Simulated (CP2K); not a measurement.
# Si2NH7 (SMILES [SiH3]N[SiH3]) at revPBE-D3(BJ)/TZV2P-MOLOPT-PBE-GTH (core potential)

Aim: the energy change on altering one bond length of Si2NH7 at revPBE-D3(BJ)/TZV2P-MOLOPT-PBE-GTH (core potential), from 2 runs. 

The calculation is run with CP2K 2026.2.

## 1. The system as given

Si2NH7 has 10 atoms, charge 0, and is taken as a singlet. SMILES: `[SiH3]N[SiH3]`. The shape is that of a PBE0-D4/def2-TZVP optimisation.

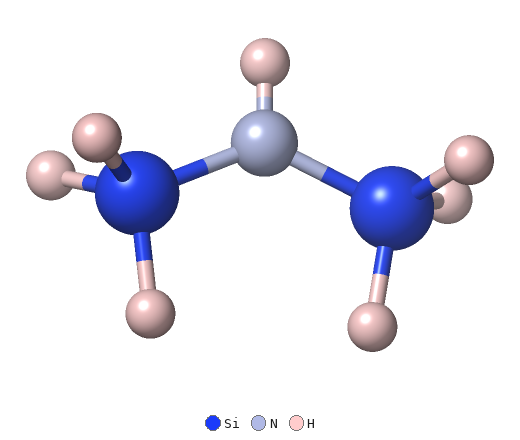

Viewed from a chosen angle; silicon blue, nitrogen light blue, hydrogen pink.

## 2. The energy at revPBE-D3(BJ)/TZV2P-MOLOPT-PBE-GTH (core potential)

Input file mol.inp:

```
&GLOBAL
   PROJECT mol
   RUN_TYPE ENERGY
   PRINT_LEVEL MEDIUM
&END GLOBAL

&FORCE_EVAL
   METHOD QUICKSTEP
   &DFT
      BASIS_SET_FILE_NAME BASIS_MOLOPT_UZH
      POTENTIAL_FILE_NAME POTENTIAL_UZH
      CHARGE 0
      MULTIPLICITY 1
      &QS
         METHOD GPW
         EPS_DEFAULT 1.0E-10
      &END QS
      &MGRID
         CUTOFF 400
         REL_CUTOFF 50
         NGRIDS 4
      &END MGRID
      &POISSON
         PERIODIC NONE
         POISSON_SOLVER MULTIPOLE
      &END POISSON
      &SCF
         SCF_GUESS ATOMIC
         EPS_SCF 1.0E-06
         MAX_SCF 40
         &OT ON
            MINIMIZER CG
            PRECONDITIONER FULL_ALL
         &END OT
         &OUTER_SCF
            EPS_SCF 1.0E-06
            MAX_SCF 8
         &END OUTER_SCF
      &END SCF
      &XC
         &XC_FUNCTIONAL
            &PBE
               PARAMETRIZATION REVPBE
            &END PBE
         &END XC_FUNCTIONAL
         &VDW_POTENTIAL
            POTENTIAL_TYPE PAIR_POTENTIAL
            &PAIR_POTENTIAL
               TYPE DFTD3(BJ)
               PARAMETER_FILE_NAME dftd3.dat
               REFERENCE_FUNCTIONAL revPBE
               R_CUTOFF 15
            &END PAIR_POTENTIAL
         &END VDW_POTENTIAL
      &END XC
      &PRINT
         &MOMENTS
            PERIODIC F
            REFERENCE COM
            MAX_MOMENT 1
         &END MOMENTS
         &MO_CUBES
            NLUMO 5
            NHOMO -1
            WRITE_CUBE F
         &END MO_CUBES
         &HIRSHFELD OFF
         &END HIRSHFELD
      &END PRINT
   &END DFT
   &SUBSYS
      &CELL
         ABC [angstrom] 11.7 10.7 11.2
         PERIODIC NONE
      &END CELL
      &COORD
         Si    -1.042800     0.758390    -0.879990
         N      0.119990     0.500410     0.368670
         Si     0.995830    -0.935260     0.755390
         H     -1.373610    -0.567260    -1.458240
         H     -0.532280     1.645360    -1.962590
         H     -2.274280     1.393560    -0.336440
         H      0.361990     1.317290     0.912940
         H      0.403090    -2.042290    -0.034740
         H      0.897240    -1.243020     2.208320
         H      2.444830    -0.827180     0.426680
      &END COORD
      &TOPOLOGY
         &CENTER_COORDINATES
         &END CENTER_COORDINATES
      &END TOPOLOGY
      &KIND Si
         BASIS_SET TZV2P-MOLOPT-PBE-GTH-q4
         POTENTIAL GTH-PBE-q4
      &END KIND
      &KIND N
         BASIS_SET TZV2P-MOLOPT-PBE-GTH-q5
         POTENTIAL GTH-PBE-q5
      &END KIND
      &KIND H
         BASIS_SET TZV2P-MOLOPT-PBE-GTH-q1
         POTENTIAL GTH-PBE-q1
      &END KIND
   &END SUBSYS
&END FORCE_EVAL
```

Started as:

```bash
$ OMP_NUM_THREADS=1 cp2k.psmp -i mol.inp -o mol.out
```

What it wrote:

```text
CP2K| version string:                                       CP2K version 2026.2
[...]
 GLOBAL| Method name                                                        CP2K
[...]
 GLOBAL| Run type                                                         ENERGY
[...]
 DFT| Spin restricted Kohn-Sham (RKS) calculation                            RKS
 DFT| Multiplicity                                                             1
[...]
 DFT| Charge                                                                   0
[...]
 FUNCTIONAL| PBE:
[...]
 QS| Method:                                                                 GPW
[...]
 QS| Density cutoff [a.u.]:                                                200.0
[...]
 QS| Relative density cutoff [a.u.]:                                        25.0
[...]
                             - Atoms:                                         10
[...]
                             - Spherical basis functions:                    185
[...]
 Number of electrons:                                                         20
[...]
     1 OT CG       0.15E+00    3.3     0.10676103       -20.2823758603 -2.03E+01
[...]
    18 OT CG       0.11E+00    3.8     0.00000050       -22.0264662251 -1.43E-10
  *** SCF run converged in    18 steps ***
[...]
  Overlap energy of the core charge distribution:               0.00000015967514
  Self energy of the core charge distribution:                -55.20842793448802
  Core Hamiltonian energy:                                     15.32626092610967
  Hartree energy:                                              25.40182020817325
  Exchange-correlation energy:                                 -7.52816084177602
  Dispersion energy:                                           -0.01795874275456
  Total energy:                                               -22.02646622506055
[...]
                     Mulliken Population Analysis
 #  Atom  Element  Kind  Atomic population                           Net charge
       1     Si       1          3.526542                              0.473458
       2     N        2          5.455868                             -0.455868
       3     Si       1          3.527032                              0.472968
       4     H        3          1.090926                             -0.090926
       5     H        3          1.095300                             -0.095300
       6     H        3          1.094130                             -0.094130
       7     H        3          0.930578                              0.069422
       8     H        3          1.090707                             -0.090707
       9     H        3          1.093805                             -0.093805
      10     H        3          1.095113                             -0.095113
 # Total charge                             20.000000                 -0.000000
[...]
  Dipole moment [Debye]
    X=  0.2147506E+00 Y=  0.7280369E+00 Z=  0.4891812E+00  Total=      0.9030248
[...]
 WARNING : did not converge in ot_eigensolver
 number of iterations          299  exceeded maximum
 current gradient / target gradient   2.9562158459304350E-004  /    1.0000000000000001E-005
[...]
 HOMO - LUMO gap [eV] :    5.308060
 ENERGY| Total FORCE_EVAL ( QS ) energy [hartree]            -22.026466225060549
[...]
```

Run time: 1.8 min. Hardware: 1 thread of Intel Xeon at 2.70GHz, shared host; peak memory 1.1 GiB.

## 3. The distorted shape, same level

Input file run.inp:

```
&global
   project run
   run_type ENERGY
   print_level MEDIUM
&end global

&force_eval
   method QUICKSTEP
   &dft
      basis_set_file_name BASIS_MOLOPT_UZH
      potential_file_name POTENTIAL_UZH
      &qs
         method GPW
         eps_default 1.0E-10
      &end qs
      &mgrid
         cutoff 400
         rel_cutoff 50
         ngrids 4
      &end mgrid
      &poisson
         periodic NONE
         poisson_solver MULTIPOLE
      &end poisson
      &scf
         scf_guess ATOMIC
         eps_scf 1.0E-06
         max_scf 80
         added_mos 5
         &diagonalization
            algorithm STANDARD
         &end diagonalization
         &mixing
            method BROYDEN_MIXING
            alpha 0.3
            nbuffer 8
         &end mixing
      &end scf
      &xc
         &xc_functional
            &pbe
               parametrization REVPBE
            &end pbe
         &end xc_functional
         &vdw_potential
            potential_type PAIR_POTENTIAL
            &pair_potential
               type DFTD3(BJ)
               parameter_file_name dftd3.dat
               reference_functional revPBE
               r_cutoff 15
            &end pair_potential
         &end vdw_potential
      &end xc
      &print
         &moments
            periodic F
            reference COM
            max_moment 1
         &end moments
         &mo ON
            energies T
            occupation_numbers T
            ndigits 6
            &each
               qs_scf 0
            &end each
            add_last NUMERIC
         &end mo
         &hirshfeld OFF
         &end hirshfeld
      &end print
   &end dft
   &subsys
      &cell
         abc 11.7 10.7 12.9
         periodic NONE
      &end cell
      &coord
         SCALED T
         Si   0.40358333   0.58942570   0.35467961
         N    0.50296709   0.56531542   0.45147496
         Si   0.57782521   0.43114065   0.48145326
         H    0.37530897   0.46553318   0.30985403
         H    0.44721752   0.67232009   0.27075713
         H    0.29832863   0.64878738   0.39681527
         H    0.52365085   0.64165935   0.49366643
         H    0.52716368   0.32767991   0.42020287
         H    0.55928667   0.36786215   0.72924287
         H    0.70167137   0.44124159   0.45597186
      &end coord
      &kind Si
         basis_set TZV2P-MOLOPT-PBE-GTH-q4
         potential GTH-PBE-q4
      &end kind
      &kind N
         basis_set TZV2P-MOLOPT-PBE-GTH-q5
         potential GTH-PBE-q5
      &end kind
      &kind H
         basis_set TZV2P-MOLOPT-PBE-GTH-q1
         potential GTH-PBE-q1
      &end kind
   &end subsys
&end force_eval
```

Started as:

```bash
$ OMP_NUM_THREADS=1 cp2k.psmp run.inp > run.out
```

What it wrote:

```text
CP2K| version string:                                       CP2K version 2026.2
[...]
 GLOBAL| Method name                                                        CP2K
[...]
 GLOBAL| Run type                                                         ENERGY
[...]
 GENERATE| WARNING:: No connections detected for Hydrogen - Atom Nr:         9 !
 GENERATE|  Preliminary Number of Bonds generated:                             0
 GENERATE|  Achieved consistency in connectivity generation.
[...]
 DFT| Spin restricted Kohn-Sham (RKS) calculation                            RKS
 DFT| Multiplicity                                                             1
[...]
 DFT| Charge                                                                   0
[...]
 FUNCTIONAL| PBE:
[...]
 QS| Method:                                                                 GPW
[...]
 QS| Density cutoff [a.u.]:                                                200.0
[...]
 QS| Relative density cutoff [a.u.]:                                        25.0
[...]
                             - Atoms:                                         10
[...]
                             - Spherical basis functions:                    185
[...]
 Number of electrons:                                                         20
[...]
     1 NoMix/Diag. 0.30E+00    3.9     0.70720914       -21.3795004218 -2.14E+01
[...]
    26 Broy./Diag. 0.30E+00    4.9     0.00000078       -21.8815298310  1.65E-06
  *** SCF run converged in    26 steps ***
[...]
  Overlap energy of the core charge distribution:               0.00000015114594
  Self energy of the core charge distribution:                -55.20842793448802
  Core Hamiltonian energy:                                     15.07596338054239
  Hartree energy:                                              25.63331756844422
  Exchange-correlation energy:                                 -7.36409023144844
  Dispersion energy:                                           -0.01829276520809
  Total energy:                                               -21.88152983101200
[...]
                     Mulliken Population Analysis
 #  Atom  Element  Kind  Atomic population                           Net charge
       1     Si       1          3.506633                              0.493367
       2     N        2          5.401478                             -0.401478
       3     Si       1          3.633222                              0.366778
       4     H        3          1.086920                             -0.086920
       5     H        3          1.088000                             -0.088000
       6     H        3          1.086507                             -0.086507
       7     H        3          0.919579                              0.080421
       8     H        3          1.064885                             -0.064885
       9     H        3          1.155358                             -0.155358
      10     H        3          1.057419                             -0.057419
 # Total charge                             20.000000                  0.000000
[...]
  Dipole moment [Debye]
    X=  0.1453410E-01 Y=  0.1865278E+01 Z= -0.2721108E+01  Total=      3.2990757
 ENERGY| Total FORCE_EVAL ( QS ) energy [hartree]            -21.881529831011996
[...]
```

It took 2.3 min on 1 thread of Intel Xeon at 2.70GHz, shared host; peak memory 2.2 GiB.

## 4. What came out

At revPBE-D3(BJ)/TZV2P-MOLOPT-PBE-GTH (core potential):

```
                                                          quantity          value
                                         first shape: total energy   -22.02647 Eh
                                        first shape: dipole moment         0.90 D
                                          first shape: HOMO energy       -6.17 eV
                                          first shape: LUMO energy       -0.86 eV
                                        first shape: HOMO–LUMO gap        5.31 eV
                                    first shape: dispersion energy  -47.15 kJ/mol
                                     distorted shape: total energy   -21.88153 Eh
                                    distorted shape: dipole moment         3.30 D
                                      distorted shape: HOMO energy       -5.24 eV
                                      distorted shape: LUMO energy       -3.87 eV
                                    distorted shape: HOMO–LUMO gap        1.37 eV
                                distorted shape: dispersion energy  -48.03 kJ/mol
energy change with the Si3–H9 bond stretched from 1.488 to 3.275 Å       3.944 eV
```

One bond (distorted shape) is far stretched, which a spin-restricted single reference describes badly; a broken-symmetry solution may lie lower. With the Si3–H9 bond stretched from 1.488 to 3.275 Å the energy rises by 3.94 eV (91 kcal/mol). The first shape isn't relaxed at this level, so the change isn't measured from a minimum. A restricted reference can't describe the breaking bond well at this length.
